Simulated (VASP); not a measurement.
# CdSe (F-43m): a series in biaxial strain in the (111) plane, part 2 of 2

Strain engineering needs slopes: what does biaxial strain in the (111) plane do to the lattice and the band edges of CdSe?

VASP 6.6.1, plane waves and PAW; the level of theory is named at each step.

So far. Step 5 (Band edges, r2SCAN with spin-orbit coupling): The run ends at a pressure of 4.74 GPa, with forces up to 0.034 eV/Å.

## (6) The whole series

Runs beyond LDA use the data sets made with LDA; this shifts their levels slightly, and their total energies have another zero (at TB-mBJ, which has no energy functional, they mean nothing).

The other members went through these steps as far as the tables show, with the same cutoff and, step by step, the same mesh; 43 runs are not shown, of which 1 ended short or failed. The session took 17 core hours (wall time by ranks) on a shared machine.

```csv
in-plane strain (%),strain along the normal (%),"in-plane stress, tension positive (GPa)",energy above the unstrained row (meV/atom),"gap on the mesh, LDA (eV)"
-2.000,1.888,-1.870,6.824,0.387
-1.500,1.406,-1.396,3.909,0.402
-1.000,0.926,-0.925,1.801,0.413
-0.500,0.453,-0.456,0.508,0.421
0,-0.013,0.014,0.000,0.425
0.500,-0.485,0.471,0.291,0.386
1.000,-0.947,0.929,1.358,0.350
1.500,-1.407,1.379,3.192,0.319
2.000,-1.857,1.823,5.789,0.294
```

Slopes at zero strain, from cubics through all rows: strain ratio -0.938, stress over strain 93 GPa.

Band edges at TB-mBJ with spin-orbit coupling, counted from the valence-band top at Γ, spin-orbit pairs averaged, with one row partly withheld:

```csv
in-plane strain (%),gap (eV),conduction band at Γ (eV),Δ or X valley along z (eV),Δ or X valley along x (eV),L valley along [111] (eV),L valley along [-111] (eV),second valence level below the top (eV),third valence level below the top (eV)
-2.000,1.858,1.858,3.808,3.808,3.639,3.314,0.108,0.431
-1.500,1.875,1.876,3.864,3.864,3.589,3.350,0.084,0.400
-1.000,1.889,1.889,3.913,3.913,?,3.383,0.058,0.374
0,1.906,1.906,3.986,3.986,3.444,3.445,0.000,0.337
0.500,1.879,1.879,3.978,3.978,3.366,3.442,0.030,0.354
1.000,1.850,1.850,3.961,3.961,3.290,3.438,0.060,0.373
1.500,1.819,1.820,3.936,3.936,3.216,3.433,0.088,0.393
2.000,1.787,1.788,3.905,3.905,3.144,3.427,0.115,0.413
```

Conduction masses, in electron masses:

```csv
in-plane strain (%),"conduction mass at Γ, along the axis","conduction mass at Γ, across it"
-2.000,0.155,0.175
-1.500,0.160,0.175
-1.000,0.163,0.172
0,0.170,0.169
0.500,0.171,0.167
1.000,0.174,0.166
1.500,0.177,0.165
2.000,0.179,0.164
```

Band edges at r2SCAN with spin-orbit coupling, counted from the valence-band top at Γ, spin-orbit pairs averaged:

```csv
in-plane strain (%),gap (eV),conduction band at Γ (eV),Δ or X valley along z (eV),Δ or X valley along x (eV),L valley along [111] (eV),L valley along [-111] (eV),second valence level below the top (eV),third valence level below the top (eV)
-2.000,0.994,0.994,3.120,3.120,3.025,2.654,0.116,0.459
-1.500,1.010,1.010,3.174,3.174,2.965,2.692,0.090,0.424
-1.000,1.022,1.022,3.220,3.220,2.906,2.727,0.061,0.397
-0.500,1.031,1.031,3.259,3.259,2.847,2.760,0.031,0.374
0,1.036,1.036,3.289,3.289,2.790,2.791,0.000,0.357
0.500,1.007,1.007,3.278,3.278,2.702,2.789,0.032,0.375
1.000,0.976,0.976,3.260,3.260,2.616,2.786,0.063,0.395
1.500,0.943,0.944,3.235,3.235,2.533,2.782,0.092,0.415
2.000,0.910,0.913,3.206,3.206,2.453,2.779,0.119,0.435
```

Conduction masses, in electron masses:

```csv
in-plane strain (%),"conduction mass at Γ, along the axis","conduction mass at Γ, across it"
-2.000,0.093,0.100
-1.500,0.094,0.099
-1.000,0.095,0.098
-0.500,0.096,0.097
0,0.096,0.096
0.500,0.096,0.095
1.000,0.096,0.094
1.500,0.096,0.093
2.000,0.096,0.092
```

## (7) Working out the slope

The quantity to fit is the splitting of the L valleys ([111] less [-111]) at TB-mBJ with spin-orbit coupling: 0.325, 0.239, -0.001, -0.076, -0.148, -0.217, -0.283 eV in the rows shown.

Fitting a parabola to the 7 known rows (d: strain along the axis less the strain across it, in %) gives E = 0.001291 d² + 0.07848 d + 4.21e-5 in eV; the residuals are 1.7e-4 eV r.m.s.

At d = 1.926 this predicts 0.1560 eV.

## (8) The withheld row

The calculation gives 0.1564 eV, so the prediction is 0.0004 eV too low.

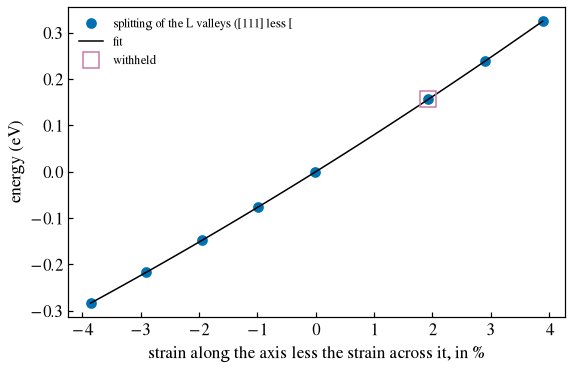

The rows, the fit and the withheld row.

The splitting is Ξu times 8/9 of d, with d as a fraction, so the linear term gives Ξu = 8.8 eV.

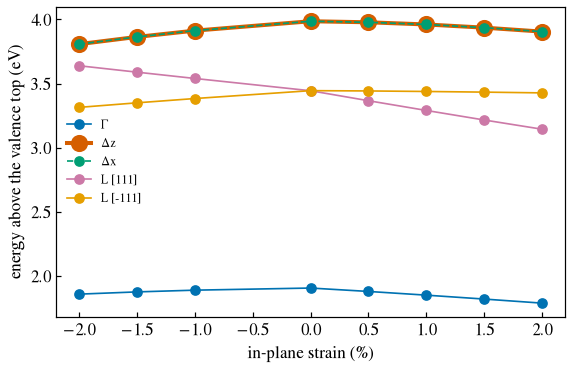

Conduction valleys at TB-mBJ with spin-orbit coupling.

## (9) What came out

```
ratio of normal to in-plane strain                          : -0.938
biaxial modulus                                             : 93 GPa
gap of the unstrained cell, TB-mBJ with spin-orbit coupling : 1.91 eV
gap of the unstrained cell, r2SCAN with spin-orbit coupling : 1.04 eV
shear deformation potential Ξu of the L valleys             : 8.8 eV
error of the predicted row                                  : -0.4 meV
```

As a check, the curvature of the energy gives 93 GPa for the same modulus (energy per volume = M × strain²), 0 % from the slope of the stress. At TB-mBJ with spin-orbit coupling the lowest conduction valley is Γ throughout, and the gap runs between 1.79 and 1.91 eV. At r2SCAN with spin-orbit coupling the lowest conduction valley is Γ throughout, and the gap runs between 0.91 and 1.04 eV. Hole masses are left out throughout, since the top bands are degenerate or cross in many series; of conduction masses, those of the Γ, L and (for Si and Ge under (001) strain) Δ valleys are kept where they change by under an eighth between rows. TB-mBJ is a potential fitted for gaps; it has no energy functional, so its total energies and forces mean nothing, and its bands tend to come out too narrow. r2SCAN opens gaps somewhat over GGA but leaves them below measured values as a rule. Δ or X levels are the lowest on their line, refined by a parabola unless they lie at X; the gap is read from all points sampled and can differ from the lowest valley by some meV, or by tens of meV where strain moves the valence top off Γ. Temperature, zero-point motion and excitons are left out.

Measured cost of this study's runs, whether or not they are used above (VASP, CdSe, 2 atoms, cutoff 450 eV), on shared hosts:

| run | level | k-mesh | hardware | runs | wall time |
| --- | --- | --- | --- | --- | --- |
| cell relaxation | LDA | 9×9×9 | 12 MPI ranks of AMD EPYC 7R43 (Zen 3) | 2 | 5.6 to 11 s each |
| relaxation of atoms | LDA | 9×9×9 | 3 MPI ranks of AMD EPYC 7R43 (Zen 3) | 27 | 11 to 72 s each |
| SCF and bands | TB-mBJ, spin-orbit | 7×7×7 | 3 MPI ranks of AMD EPYC 7R43 (Zen 3) | 8 | 11 to 29 min each |
| SCF and bands | r2SCAN, spin-orbit | 7×7×7 | 3 MPI ranks of AMD EPYC 7R43 (Zen 3) | 9 | 12 to 17 min each |
| SCF and bands (not converged) | TB-mBJ, spin-orbit | 7×7×7 | 3 MPI ranks of AMD EPYC 7R43 (Zen 3) | 1 | 36 min |

[Lines on the potential files, build, host, timing and source positions are cut from VASP's logs without a mark.]

[Logs are printed without paths, hosts, clocks, repeated set-up lines and the standing remarks that a program may print on its own settings, such as how far it seeks lower states.]

[Hosts, paths, dates, database ids (printed as entryN), source tags and the programs' standing remarks are cut or masked in the printed files.]

[In band tables of VASP the shares of atoms and orbitals are scaled to a sum of 1 inside the atoms' spheres.]
